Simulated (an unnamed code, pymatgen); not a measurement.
## Lu₃Au: diffraction from a script

Aim: the powder lines of Lu3Au, from the structure by a short script. A made-up structure: cell and coordinates come from a PBE relaxation of a made-up starting structure.

Library: pymatgen 2026.9.24; kinematic powder neutron diffraction, constant wavelength, bound coherent scattering lengths of natural elements, Lorentz factor 1/(sin² θ cos θ), nuclear scattering alone.

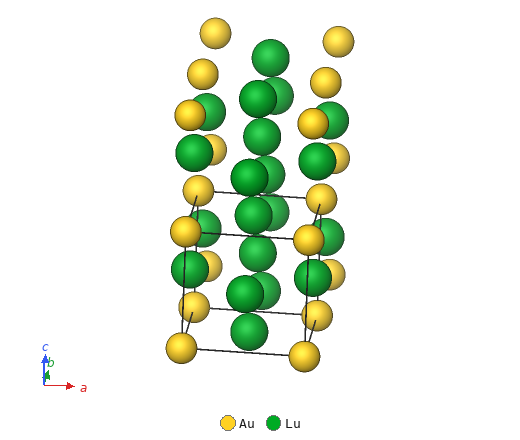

The cell (gold yellow, lutetium green).

## Run 1: neutrons of λ = 2.52 Å

File run.py:

```python
from pymatgen.analysis.diffraction.neutron import NDCalculator
from pymatgen.core import Lattice, Structure

s = Structure.from_spacegroup(
    "Pm-3m", Lattice.cubic(4.61569),
    ["Au", "Lu"],
    [[0, 0, 0],
     [0.5, 0.5, 0]], tol=1e-3)
print(s.composition.formula, "|", len(s), "sites | density %.3f g/cm^3" % s.density)
calc = NDCalculator(wavelength=2.52, debye_waller_factors={"Au": 0.78, "Lu": 0.99})
pat = calc.get_pattern(s, two_theta_range=(10, 90))
print("two_theta,d_spacing,intensity,reflections")
for tt, d, i, hkls in zip(pat.x, pat.d_hkls, pat.y, pat.hkls):
    if i < 0.1:
        continue
    print(f"{tt:.3f},{d:.4f},{i:.2f}," + " ".join("(" + " ".join(map(str, h["hkl"])) + ")x%d" % h["multiplicity"] for h in hkls))
```

```console
$ python run.py
```

```text
Lu3 Au1 | 4 sites | density 12.190 g/cm^3
two_theta,d_spacing,intensity,reflections
56.435,2.6649,100.00,(1 1 1)x8
66.181,2.3078,57.88,(2 0 0)x6
```

It took 1.2 s on 4 threads of Intel(R) Xeon(R) Platinum 8375C CPU @ 2.90GHz (Ice Lake), with other jobs on the host, peak memory 0.17 GiB.

2 lines are printed; the strongest is 111 at 56.44° (d = 2.665 Å).

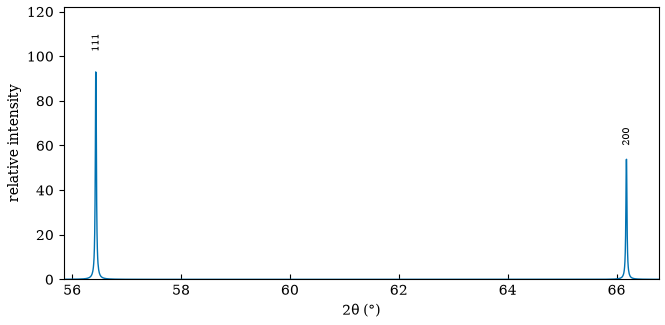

## Run 2: neutrons of λ = 2.52 Å

Changes to run.py:

```diff
@@ -6 +6 @@
-    ["Au", "Lu"],
+    [{"Au": 0.6, "Lu": 0.4}, {"Lu": 0.8667, "Au": 0.1333}],
```

```console
$ python run.py
```

```text
Lu3.0001 Au0.9999 | 4 sites | density 12.190 g/cm^3
two_theta,d_spacing,intensity,reflections
56.435,2.6649,100.00,(1 1 1)x8
66.181,2.3078,57.88,(2 0 0)x6
```

Time and hardware: 1.2 s on 4 threads of Intel(R) Xeon(R) Platinum 8375C CPU @ 2.90GHz (Ice Lake) (shared host), peak memory 0.17 GiB.

2 lines are printed; the strongest is 111 at 56.44° (d = 2.665 Å), with Au on site 1 exchanged with Lu on site 2, x = 0.4.

**Reading.** The cell of run 1 is cubic, Pm-3m. In the true structure no condition holds for general hkl: the lattice is primitive. The space group sets no further condition on zones or rows. Absences alone leave P23, Pm-3, P432, P-43m and Pm-3m; intensities must choose among them. Among the listed lines only 111 breaks h+k+l=2n, so the primitive lattice rests on few lines. The listed lines don't settle it: they also obey conditions that the true group lacks (for one, hkl: h, k, l all odd or all even), since the lines that break them are weak, overlapped or out of range. Groups such as F23, Fm-3, F432, F-43m, Fm-3m, Pn-3, Pn-3m and Pa-3, each with conditions of its own, can't be excluded from this list. The lines of run 1 alone also index on a smaller cell.

[Logs are printed without paths, hosts, clocks, repeated set-up lines and the standing remarks that a program may print on its own settings, such as how far it seeks lower states.]

[A formula made up here can match a known compound.]
